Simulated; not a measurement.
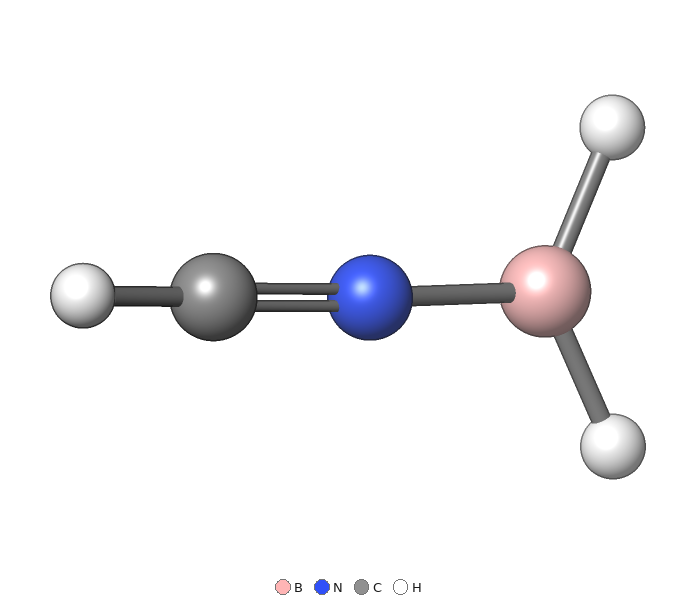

State: charge +1, singlet. Geometry: atoms displaced at random (about 0.03 Å) from a stationary point of GFN2-xTB. Level of theory: RKS PBE0-D4/def2-TZVPP.

Give the HOMO–LUMO gap at this level.

6.17 eV.

Estimate the HOMO energy (Kohn–Sham orbital).

−16.00 eV.

The PBE0-D4/def2-TZVPP run behind this (6 atoms in its input) needed 0.75 s of wall time on 4 threads (processor not recorded). The program was a development build.
